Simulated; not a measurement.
## 1T-ZrSe2 monolayer in a perpendicular field

Aim: how the 1T-ZrSe2 monolayer screens a field along its normal, and what the field does to its bands. A positive field points along +c.

Method: plane-wave DFT, PBE-D3(BJ), built-in PAW.

## 1. The structure

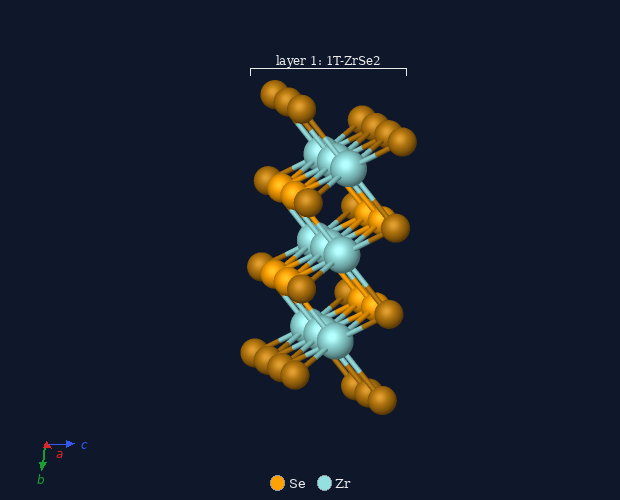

Start, viewed from the side, with the c axis across the page; selenium orange, zirconium light teal. 2×2×1 cells are drawn. Some periodic images of atoms are drawn too.

The cell holds 3 atoms: 2 Se and 1 Zr. Its edges and angles: a = 3.800 Å, b = 3.800 Å, c = 37.963 Å, α = 90.0°, β = 90.0°, γ = 120.0°. Vacuum lies along c.

Structure file:

```cif
data_structure
_symmetry_space_group_name_H-M 'P 1'
_symmetry_Int_Tables_number 1
_cell_length_a 3.8000
_cell_length_b 3.8000
_cell_length_c 37.9633
_cell_angle_alpha 90.000
_cell_angle_beta 90.000
_cell_angle_gamma 120.000
_cell_volume 474.75
loop_
_atom_site_label
_atom_site_type_symbol
_atom_site_fract_x
_atom_site_fract_y
_atom_site_fract_z
_atom_site_occupancy
Se1 Se 0.66667 0.33333 0.45439 1
Zr2 Zr 0.00000 0.00000 0.50000 1
Se3 Se 0.33333 0.66667 0.54561 1
```

## 2. Relaxation

The starting cell is a guess, so the in-plane lattice and the atoms are relaxed first, with the slab cut off from its images along the normal.

Input file input.yaml:

```yaml
crystal:
  lattice:
    - [3.8, 0.0, 0.0]
    - [-1.9, 3.2908965344, 0.0]
    - [0.0, 0.0, 37.9633461679]
  atoms:
    - { symbol: Se, position: [0.6666666667, 0.3333333333, 0.4543856573] }
    - { symbol: Zr, position: [0.0, 0.0, 0.5] }
    - { symbol: Se, position: [0.3333333333, 0.6666666667, 0.5456143427] }
  periodic: [true, true, false]
kpoints:
  mp_grid: { grid: [12, 12, 1] }
hamiltonian:
  xc: pbe
  dispersion: d3bj
scf:
  occupations: { method: fermi_dirac, width: 0.05 }
  convergence: { dr2_threshold: 1.0e-09 }
relax:
  f_tol: 0.004
  max_steps: 90
  cell: {}
output:
  write_potential: true
  write_density: true
  volumetric_format: npy
```

The run is started by

```
$ dft run input.yaml --threads 2 --pin off --max-ram 3072MiB --backend cpu --events-out ev --progress --plain --runs-dir out
```

Numbers of over 12 decimals in the logs are rounded to 6 here.

The program printed:

```text
Warning: relax.cell: scf.convergence.dr2_threshold = 1e-9 eV is looser than the 1.65506566831e-10 eV advised for a relaxation that steers and ends on the stress (1e-10 eV for each atom of the cell: 3, times the square of relax.cell.stress_2d_tol = 0.05 N/m over 13.5 Å (the atoms' height at the walk's start and 5 Å past either face), 3.714e-2 GPa, over a crystal's default 0.05). What an SCF threshold leaves in a stress goes as its square root, and in the free energy as the threshold itself, and one threshold admits the most on a small cell: [figures from the program's tests cut] Set scf.convergence.dr2_threshold to 1.65506566831e-10 eV or tighter. [rest of the remark cut]
Engine: dft, aarch64-unknown-linux-gnu
Pseudopotentials: kind: paw
Pseudopotential: Se, paw, valence charge 16, recommended cutoff 420 eV (normal), Se.paw
Pseudopotential: Zr, paw, valence charge 12, recommended cutoff 420 eV (normal), Zr.paw
Functional definition: PBE
  parameter kappa = 0.804
  parameter beta = 0.066725
  exchange = pbe_x(kappa = kappa, mu = beta*pi^2/3)
  correlation = pbe_c(beta = beta)
Crystal: 3 atoms, lattice volume = 474.747 Å³
Basis set: ecut = 420 eV, 9307 PW (Γ), exchange–correlation on 54×54×512 points (8 copies of the dense FFT grid, shifted against one another)
Bands: 27, of which v1, the nominal top of the filled ones, is band 22 counted from 1 (21 counted from 0)
Symmetry: 12 space group operations
Space group: P-3m1 (ITA 164), of the structure as read, at distance tolerance 7.8e-5 Å
k-points: 19 of 144
Non-local potential: Se, projectors of the file, l = 0: 2, l = 1: 2, l = 2: 3, l = 3: 1
Non-local potential: Zr, projectors of the file, l = 0: 3, l = 1: 2, l = 2: 2, l = 3: 2
PAW form: soft (Blöchl's): semilocal exchange-correlation on the pseudo side does not see the compensation charge
PAW one-centre angular grid: Se, 590 points (default); XC on 64 Gauss nodes
PAW one-centre angular grid: Zr, 590 points (default); XC on 64 Gauss nodes
Initial density: superposition of atomic densities (neutral atoms: chi_scale 0, normalization atom), corrected by the library's trained network
Initial wavefunctions: pseudopotential atomic-orbital guess
Functional: x = pbe(κ = 0.804, μ = 0.219515), c = pbe(β = 0.066725)
SCF iter   1: F=—  HF=-15126.633117 eV  |F-HF|=—  |Δ(HF+E_count)|=         —  Δρ=5.63e-4  dr2=2.95e-3  ethr=1.77e-3  ⟨swp⟩=10.7  Hψ=2942  notcnv=0
preconditioner: auto → LDOS  [insulator: Δε(μ)=0.147 eV  Ē_g=7.345 eV  σ=0.050 eV  W_gap=0.60  n_scr=22 (ndim 8)  ℏωp=6.8 eV  f_vac=0.810  D(μ)=0.27/eV (n_scr^D=2)  ε∞_Penn≈1.9  β→1.0]
SCF iter   2: F=—  HF=-15126.633194 eV  |F-HF|=—  |Δ(HF+E_count)|=   7.70e-5  Δρ=7.34e-4  dr2=1.68e-2  ethr=6.70e-6  ⟨swp⟩=3.9  Hψ=1535  notcnv=0  defer=3
SCF iter   3: F=—  HF=-15126.630831 eV  |F-HF|=—  |Δ(HF+E_count)|=   2.36e-3  Δρ=3.73e-4  dr2=2.28e-3  ethr=6.70e-6  ⟨swp⟩=3.3  Hψ=1099  notcnv=0  defer=3
SCF iter   4: F=—  HF=-15126.630506 eV  |F-HF|=—  |Δ(HF+E_count)|=   3.24e-4  Δρ=4.73e-5  dr2=3.66e-5  ethr=5.18e-6  ⟨swp⟩=2.1  Hψ=633  notcnv=0  defer=3
SCF iter   5: F=—  HF=-15126.630511 eV  |F-HF|=—  |Δ(HF+E_count)|=   4.71e-6  Δρ=2.17e-5  dr2=5.25e-6  ethr=8.31e-8  ⟨swp⟩=4.0  Hψ=1214  notcnv=0  defer=3
SCF iter   6: F=—  HF=-15126.630512 eV  |F-HF|=—  |Δ(HF+E_count)|=   1.42e-6  Δρ=2.52e-6  dr2=2.21e-8  ethr=1.19e-8  ⟨swp⟩=2.3  Hψ=670  notcnv=0  defer=3
SCF iter   7: F=—  HF=-15126.630597 eV  |F-HF|=—  |Δ(HF+E_count)|=   8.50e-5  Δρ=7.26e-7  dr2=3.21e-9  ethr=5.02e-11  ⟨swp⟩=3.9  Hψ=1201  notcnv=0  defer=3
SCF iter   8: F=-15126.630597 eV  HF=-15126.630597 eV  |F-HF|=3.76e-9  |Δ(HF+E_count)|=   9.05e-9  Δρ=3.00e-7  dr2=5.33e-10  ethr=2.27e-12  ⟨swp⟩=11.3  Hψ=3521  notcnv=0
SCF 1 converged in 8 iterations: F = -15126.630597 eV  dr2 = 5.33e-10
  greatest PAW one-centre occupation: 1.000 electrons in one spin orbital (limit 2), on the Se atom at site 2 (counted from 0), in its partial waves of l = 2
relax step   1: F+E_penalty+E_count = -15126.63059727 eV  Δ(F+E_penalty+E_count) = +0.000e0 eV  max|allowed force component| = 1.419e0 eV/Å  Δτ_max = 0.0000 Å  P = -3.691 N/m  Ω = 474.747 Å³  fix = [c, alpha, beta]  reactions: c -0.000 N/m  (8 SCF iters, accepted)
Crystal: 3 atoms, lattice volume = 470.161 Å³
Basis set: ecut = 420 eV, 9235 PW (Γ), exchange–correlation on 54×54×512 points (8 copies of the dense FFT grid, shifted against one another)
Initial density: handed on by an earlier stage of this run
Initial wavefunctions: those handed on with the density
iter 1 solved again at ethr=6.10e-4 eV; its pass at ethr=3.10e-3 eV (dr2=2.68e-1 eV) is discarded
SCF iter   1: F=—  HF=-15126.897124 eV  |F-HF|=—  |Δ(HF+E_count)|=         —  Δρ=3.94e-3  dr2=2.71e-1  ethr=6.10e-4  ⟨swp⟩=1.8  Hψ=3211  notcnv=0
preconditioner: auto → Resta (q_TF=auto, 1.838 Å⁻¹)  ε∞=1.8  [insulator: Δε(μ)=0.445 eV  Ē_g=7.777 eV  σ=0.050 eV  W_gap=0.97  n_scr=22 (ndim 8)  ℏωp=6.9 eV  f_vac=0.820  D(μ)=0.02/eV (n_scr^D=0)  ε∞_Penn≈1.8  vacuum switching on, ρ_ref=4.4e-3 e/Å³]
SCF iter   2: F=—  HF=-15126.875551 eV  |F-HF|=—  |Δ(HF+E_count)|=   2.16e-2  Δρ=3.20e-3  dr2=1.43e-1  ethr=6.10e-4  ⟨swp⟩=3.7  Hψ=887  notcnv=0
SCF iter   3: F=—  HF=-15126.848772 eV  |F-HF|=—  |Δ(HF+E_count)|=   2.68e-2  Δρ=1.02e-3  dr2=4.66e-3  ethr=3.26e-4  ⟨swp⟩=3.1  Hψ=955  notcnv=0
SCF iter   4: F=—  HF=-15126.847991 eV  |F-HF|=—  |Δ(HF+E_count)|=   7.82e-4  Δρ=2.40e-4  dr2=2.75e-4  ethr=1.06e-5  ⟨swp⟩=3.3  Hψ=882  notcnv=0
SCF iter   5: F=—  HF=-15126.848000 eV  |F-HF|=—  |Δ(HF+E_count)|=   9.93e-6  Δρ=6.41e-5  dr2=1.98e-5  ethr=6.25e-7  ⟨swp⟩=3.9  Hψ=1120  notcnv=0
SCF iter   6: F=—  HF=-15126.848033 eV  |F-HF|=—  |Δ(HF+E_count)|=   3.21e-5  Δρ=1.70e-5  dr2=1.12e-6  ethr=4.50e-8  ⟨swp⟩=2.8  Hψ=788  notcnv=0
SCF iter   7: F=—  HF=-15126.848118 eV  |F-HF|=—  |Δ(HF+E_count)|=   8.52e-5  Δρ=3.91e-6  dr2=7.03e-8  ethr=2.54e-9  ⟨swp⟩=3.9  Hψ=1165  notcnv=0
SCF iter   8: F=—  HF=-15126.848118 eV  |F-HF|=—  |Δ(HF+E_count)|=   2.10e-7  Δρ=1.06e-6  dr2=6.88e-9  ethr=1.60e-10  ⟨swp⟩=3.7  Hψ=1142  notcnv=0
SCF iter   9: F=-15126.848118 eV  HF=-15126.848118 eV  |F-HF|=7.19e-10  |Δ(HF+E_count)|=   8.92e-9  Δρ=2.13e-7  dr2=3.96e-10  ethr=2.27e-12  ⟨swp⟩=11.7  Hψ=3553  notcnv=0
SCF 2 converged in 9 iterations: F = -15126.848118 eV  dr2 = 3.96e-10
relax step   2: F+E_penalty+E_count = -15126.84811801 eV  Δ(F+E_penalty+E_count) = -2.175e-1 eV  max|allowed force component| = 4.613e-1 eV/Å  Δτ_max = 0.1950 Å  P = +0.489 N/m  Ω = 470.161 Å³  energy of the carried Pulay correction = +6.284e-5 eV  fix = [c, alpha, beta]  reactions: c +0.000 N/m  (9 SCF iters, accepted)
Crystal: 3 atoms, lattice volume = 467.038 Å³
Basis set: ecut = 420 eV, 9199 PW (Γ), exchange–correlation on 54×54×512 points (8 copies of the dense FFT grid, shifted against one another)
iter 1 solved again at ethr=3.77e-5 eV; its pass at ethr=3.10e-3 eV (dr2=1.66e-2 eV) is discarded
SCF iter   1: F=—  HF=-15126.873401 eV  |F-HF|=—  |Δ(HF+E_count)|=         —  Δρ=1.02e-3  dr2=1.43e-2  ethr=3.77e-5  ⟨swp⟩=2.2  Hψ=2910  notcnv=0
preconditioner: auto → Resta (q_TF=auto, 1.840 Å⁻¹)  ε∞=1.8  [insulator: Δε(μ)=0.457 eV  Ē_g=7.837 eV  σ=0.050 eV  W_gap=0.98  n_scr=22 (ndim 8)  ℏωp=6.9 eV  f_vac=0.815  D(μ)=0.02/eV (n_scr^D=0)  ε∞_Penn≈1.8  vacuum switching on, ρ_ref=4.5e-3 e/Å³]
SCF iter   2: F=—  HF=-15126.872468 eV  |F-HF|=—  |Δ(HF+E_count)|=   9.34e-4  Δρ=8.14e-4  dr2=9.56e-3  ethr=3.26e-5  ⟨swp⟩=2.9  Hψ=852  notcnv=0
SCF iter   3: F=—  HF=-15126.870923 eV  |F-HF|=—  |Δ(HF+E_count)|=   1.54e-3  Δρ=3.14e-4  dr2=5.11e-4  ethr=2.17e-5  ⟨swp⟩=2.5  Hψ=818  notcnv=0
SCF iter   4: F=—  HF=-15126.870841 eV  |F-HF|=—  |Δ(HF+E_count)|=   8.26e-5  Δρ=8.29e-5  dr2=7.51e-5  ethr=1.16e-6  ⟨swp⟩=3.0  Hψ=854  notcnv=0
SCF iter   5: F=—  HF=-15126.870845 eV  |F-HF|=—  |Δ(HF+E_count)|=   4.14e-6  Δρ=1.85e-5  dr2=1.67e-6  ethr=1.71e-7  ⟨swp⟩=3.1  Hψ=884  notcnv=0
SCF iter   6: F=—  HF=-15126.870925 eV  |F-HF|=—  |Δ(HF+E_count)|=   8.00e-5  Δρ=5.29e-6  dr2=1.21e-7  ethr=3.81e-9  ⟨swp⟩=3.6  Hψ=1037  notcnv=0
SCF iter   7: F=—  HF=-15126.870925 eV  |F-HF|=—  |Δ(HF+E_count)|=   2.30e-7  Δρ=1.88e-6  dr2=4.82e-8  ethr=2.74e-10  ⟨swp⟩=3.1  Hψ=1039  notcnv=0
SCF iter   8: F=—  HF=-15126.870925 eV  |F-HF|=—  |Δ(HF+E_count)|=   4.36e-8  Δρ=4.48e-7  dr2=2.04e-9  ethr=1.09e-10  ⟨swp⟩=3.1  Hψ=789  notcnv=0
SCF iter   9: F=-15126.870925 eV  HF=-15126.870925 eV  |F-HF|=2.26e-10  |Δ(HF+E_count)|=   2.63e-9  Δρ=9.81e-8  dr2=1.59e-10  ethr=2.27e-12  ⟨swp⟩=11.2  Hψ=3423  notcnv=0
SCF 3 converged in 9 iterations: F = -15126.870925 eV  dr2 = 1.59e-10
relax step   3: F+E_penalty+E_count = -15126.87092501 eV  Δ(F+E_penalty+E_count) = -2.281e-2 eV  max|allowed force component| = 3.844e-2 eV/Å  Δτ_max = 0.0545 Å  P = -0.399 N/m  Ω = 467.038 Å³  energy of the carried Pulay correction = +1.060e-4 eV  fix = [c, alpha, beta]  reactions: c -0.000 N/m  (9 SCF iters, accepted)
[...]
relax step   4: F+E_penalty+E_count = -15126.87196786 eV  Δ(F+E_penalty+E_count) = -1.043e-3 eV  max|allowed force component| = 7.769e-3 eV/Å  Δτ_max = 0.0016 Å  P = -0.115 N/m  Ω = 464.486 Å³  energy of the carried Pulay correction = +1.414e-4 eV  fix = [c, alpha, beta]  reactions: c -0.000 N/m  (7 SCF iters, accepted)
[...]
relax step   5: F+E_penalty+E_count = -15126.87207862 eV  Δ(F+E_penalty+E_count) = -1.108e-4 eV  max|allowed force component| = 5.578e-4 eV/Å  Δτ_max = 0.0010 Å  P = -0.010 N/m  Ω = 463.478 Å³  energy of the carried Pulay correction = +1.555e-4 eV  fix = [c, alpha, beta]  reactions: c -0.000 N/m  (6 SCF iters, accepted)
Initial wavefunctions: pseudopotential atomic-orbital guess (no wavefunctions were taken with the density)
iter 1 solved again at ethr=6.28e-7 eV; its pass at ethr=3.10e-3 eV (dr2=2.76e-4 eV) is discarded
SCF iter   1: F=—  HF=-15126.871808 eV  |F-HF|=—  |Δ(HF+E_count)|=         —  Δρ=8.38e-6  dr2=4.73e-8  ethr=6.28e-7  ⟨swp⟩=5.9  Hψ=4782  notcnv=0
eigensolver tolerance schedule: the retry pair's looser diagonalisation over-reported the residual by 5846.44 of it (diagonalisation noise at an unbounded share of the residual, at the tolerance the schedule requests for it); recorded, not acted on — ethr = c·dr2/N_el stays at c = 1.0e-1
preconditioner: auto → Resta (q_TF=auto, 1.843 Å⁻¹)  ε∞=1.8  [insulator: Δε(μ)=0.380 eV  Ē_g=7.839 eV  σ=0.050 eV  W_gap=0.95  n_scr=22 (ndim 8)  ℏωp=6.9 eV  f_vac=0.816  D(μ)=0.04/eV (n_scr^D=0)  ε∞_Penn≈1.8  vacuum switching on, ρ_ref=4.5e-3 e/Å³]
SCF iter   2: F=—  HF=-15126.871903 eV  |F-HF|=—  |Δ(HF+E_count)|=   9.47e-5  Δρ=4.29e-6  dr2=1.26e-8  ethr=1.07e-10  ⟨swp⟩=4.8  Hψ=1588  notcnv=0
SCF iter   3: F=—  HF=-15126.871903 eV  |F-HF|=—  |Δ(HF+E_count)|=   2.67e-8  Δρ=1.43e-6  dr2=1.73e-9  ethr=2.86e-11  ⟨swp⟩=2.7  Hψ=796  notcnv=0
SCF iter   4: F=-15126.871903 eV  HF=-15126.871903 eV  |F-HF|=4.26e-10  |Δ(HF+E_count)|=   4.39e-9  Δρ=3.44e-7  dr2=9.25e-10  ethr=2.27e-12  ⟨swp⟩=16.4  Hψ=4026  notcnv=0
SCF 6 converged in 4 iterations: F = -15126.871903 eV  dr2 = 9.25e-10
relax step   6: F+E_penalty+E_count = -15126.87190312 eV  Δ(F+E_penalty+E_count) = +1.755e-4 eV  max|allowed force component| = 6.780e-4 eV/Å  Δτ_max = 0.0000 Å  P = -0.009 N/m  Ω = 463.478 Å³  fix = [c, alpha, beta]  reactions: c -0.000 N/m  stress off target by 9.04e-3 N/m on what of the cell is left free  SCF on the basis re-selected at this cell (its energy is not comparable with the rows above)  (4 SCF iters)
basis re-selected at this cell: Δ(F+E_penalty+E_count) = +1.755e-4 eV, ΔP = +0.001 N/m vs the last step (what re-selecting the basis moved, of the pressure what is left beyond the Pulay correction that the steps carried, after the strain that the cell walked since its last selection, with what the two solves' SCF thresholds leave and, on support functions, any second-order correction that the steps lacked; it is no m [...]
SCF converged after 4 iterations
Free energy (F): -15126.871903 eV
Harris-Foulkes:  -15126.871903 eV  (|F-HF|=4.26e-10)
Internal energy: -15126.871394 eV  (E = F + TS)
E sigma→0 (E₀):  -15126.871648 eV
Entropy (-TS):   -0.000510 eV (-0.170 meV/atom)
Fermi energy:    -5.354913 eV
--- Per-component energies (eV) ---
  E_band       = -1522.260803
  E_kinetic    = 570.183755
  E_local      = -117943.447656  (includes V_loc(G=0)·N_el)
  E_nonlocal   = -1114.135744
  E_hartree    = 58496.941002
  E_xc         = -371.086429
  E_vxc        = -388.470287  (∫ρ·V_xc dr)
  E_paw        = -6775.245699  (= ΣΔE_a)
  E_vpaw       = 359.725666  (= ΣTr[D̂ρ^β])
  E_aug_tail   = -0.001162  (compensation charges beyond the density's cutoff)
  E_ewald      = 52010.739012
  E_disp       = -0.818473  (pairwise vdW)
  E_smearing   = -0.000510  (= −TS)
  E_closure    = -0.000000  (closes the sum)
  Σ components = -15126.871903   (vs F -15126.871903, Δ=0.00e0)
--- Forces (eV/Å), atoms counted from 1 ---
  atom   1  Se    -0.00000000     0.00000000    -0.00067802
  atom   2  Zr     0.00000000     0.00000000     0.00000000
  atom   3  Se     0.00000000    -0.00000000     0.00067802
  max |Σ_I F_I| component: 9.25e-18 eV/Å
--- 2D stress c σ (N/m, compression-positive) ---
       -0.009041       0.000000      -0.000000
        0.000000      -0.009041      -0.000000
       -0.000000      -0.000000      -0.000000
  P = ½ c Tr σ = -0.0090 N/m
--- Band table (eV; the first three rows and the last of 19) ---
  k-point 0: bands = [... 18 lower, -8.0265, -6.7693, -5.5205, -5.5205, -4.4181, -4.4181, -3.8999, -1.0433, ... 1 higher]
  k-point 1: bands = [... 18 lower, -7.9926, -6.5658, -6.1205, -5.7853, -4.3501, -4.1301, -3.7305, -1.4917, ... 1 higher]
  k-point 2: bands = [... 18 lower, -7.9154, -7.1642, -6.3271, -6.2004, -4.4859, -3.6606, -3.3948, -1.9331, ... 1 higher]
  k-point 18: bands = [... 18 lower, -9.0219, -7.7235, -7.7235, -7.5811, -3.6160, -3.1120, -3.1120, -1.0952, ... 1 higher]
  the weakly bound empty levels are not read free of the cell's end (no_gap_told)
--- Relaxed structure (5 steps of the walk, 5 accepted, 1 SCFs on fresh bases) ---
  F+E_penalty+E_count = -15126.87190312 eV   max|allowed force component| = 6.780e-4 eV/Å   (the final SCF, on the basis selected at the relaxed cell)
  cell:  # Å, volume = 463.4785 Å³
    - [3.754631, 0.0, 0]
    - [-1.877315, 3.251606, 0]
    - [0, 0, 37.9633461679]
  atoms:
    - { symbol: Se, position: [0.666667, 0.333333, 0.458016] }
    - { symbol: Zr, position: [0, 0, 0.500000] }
    - { symbol: Se, position: [0.333333, 0.666667, 0.541984] }
```

Wall time 33 s (2 threads of Arm Neoverse V2, shared host); peak memory 0.76 GiB.

Step by step:

```tsv
step	energy less that of the first step (eV)	largest force component (eV/Å)	volume (Å³)
1	0.0000	1.4191	474.75
2	-0.2175	0.4613	470.16
3	-0.2403	0.0384	467.04
4	-0.2414	0.0078	464.49
5	-0.2415	0.0006	463.48
6*	-0.2413	0.0007	463.48
```

Relaxation steps marked * repeat the geometry before them on a plane-wave basis chosen anew for their cell, so energy and pressure can jump there.

The run keeps the 12 symmetry operations that it works with, so distortions that break them were not tested.

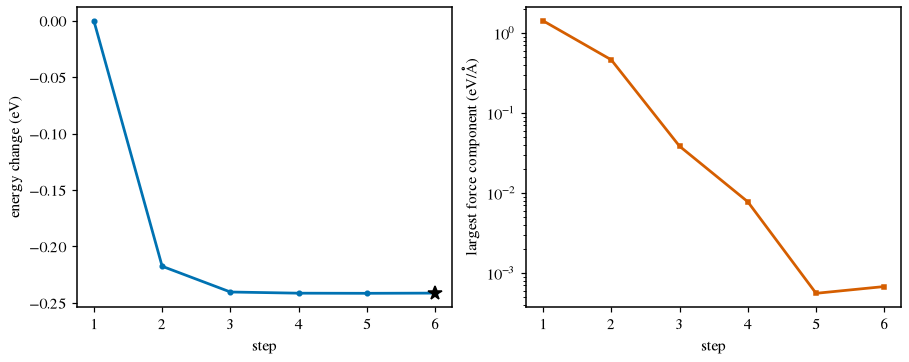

Energy and largest force along the relaxation. Stars mark steps on a basis chosen anew.

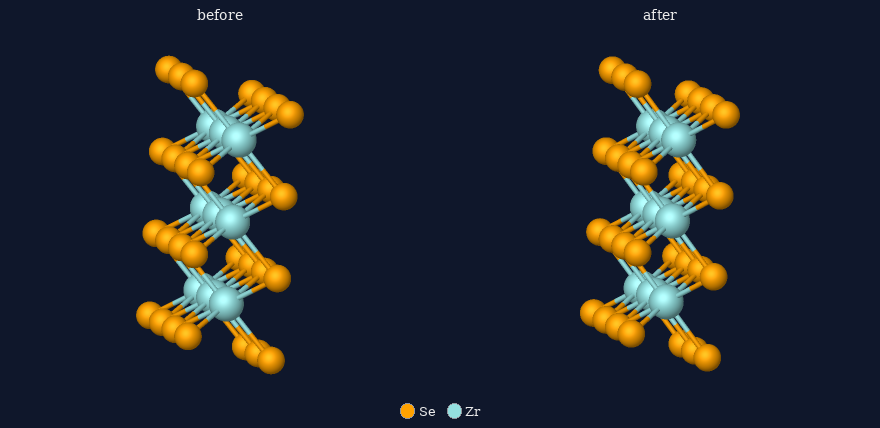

The structure before and after the relaxation, drawn at the same scale.

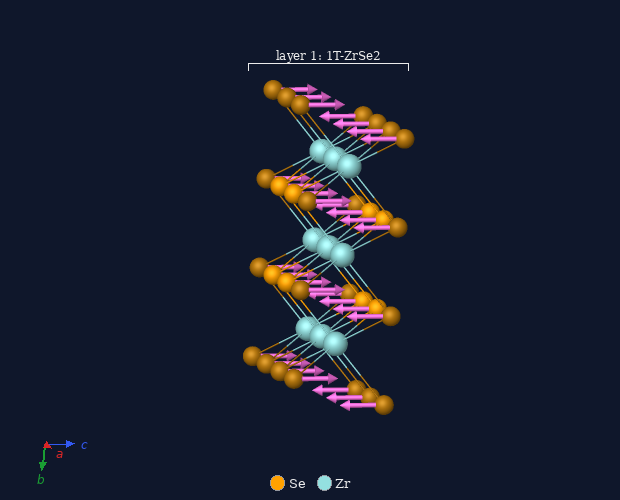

Displacements in the relaxation, exaggerated, measured against the changing cell; the longest in the cell stands for 0.14 Å. 2×2×1 cells are drawn. Some periodic images of atoms are drawn too.

```tsv
cell as run	before	after	change
a (Å)	3.800	3.755	-1.2 %
b (Å)	3.800	3.755	-1.2 %
```

The atoms that moved most (Å, along periodic axes as changes of fractional coordinates times the final cell, across vacuum about the mean position):

```tsv
atom	dx	dy	dz	length
Se3	0.000	0.000	-0.138	0.138
Se1	0.000	0.000	0.138	0.138
```

Final coordinates:

```xyz
3
Lattice="3.7546 0.0000 0.0000 -1.8773 3.2516 0.0000 0.0000 0.0000 37.9633" Properties=species:S:1:pos:R:3
Se    1.8773    1.0839   17.3878
Zr    0.0000    0.0000   18.9817
Se    0.0000    2.1677   20.5755
```

This step gave:

```
energy at zero smearing : -15126.8716 eV
```

The lattice constant a goes from 3.800 to 3.755 Å.

(Continued in part 2 of 2.)

[Logs are printed without paths, hosts, clocks, repeated set-up lines and the standing remarks that a program may print on its own settings, such as how far it seeks lower states.]

[Hosts, paths, dates, database ids (printed as entryN), source tags and the programs' standing remarks are cut or masked in the printed files.]

[Maps of the electrostatic potential energy from the program leave out the sawtooth potential of an applied field or a dipole correction, so their vacuum need not be flat; planar profiles and work functions include it.]
